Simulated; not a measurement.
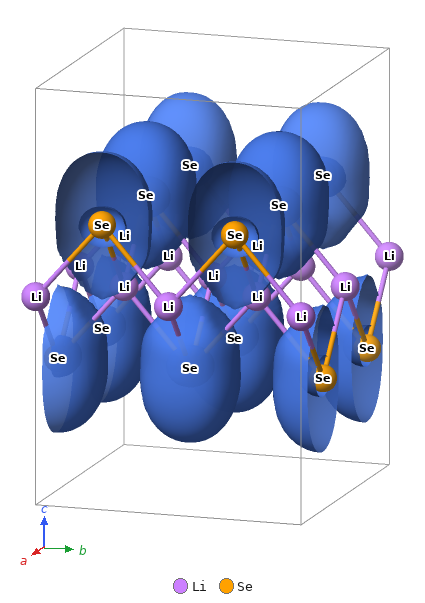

The picture shows: LiSe (slab). Isosurface of the electron localisation function at 0.65 (blue), seen slightly off an axis. Core shells and regions of very low density are left out. Sticks mark near contacts.

Theory: DFT PBE+D3(BJ), scalar-relativistic, plane waves, PAW.

What do the ELF domains correspond to?

Answer. At this value the surface marks out two regions wrapped around Se (the valence shell of each), counted in one cell of 4 atoms. Counts are for one cell; the picture repeats the cell along the surface. Profiles from the grid: Li–Se (2.50 Å): the ELF is about 0.75 at the midpoint.

Metal or insulator at this level of theory?

Answer. It is metallic or semimetallic at this level of theory: no gap opens.

The PBE+D3(BJ) single point behind this (4 atoms in its input) took 35 s (wall time) on one thread (processor not recorded). The program was a development build.
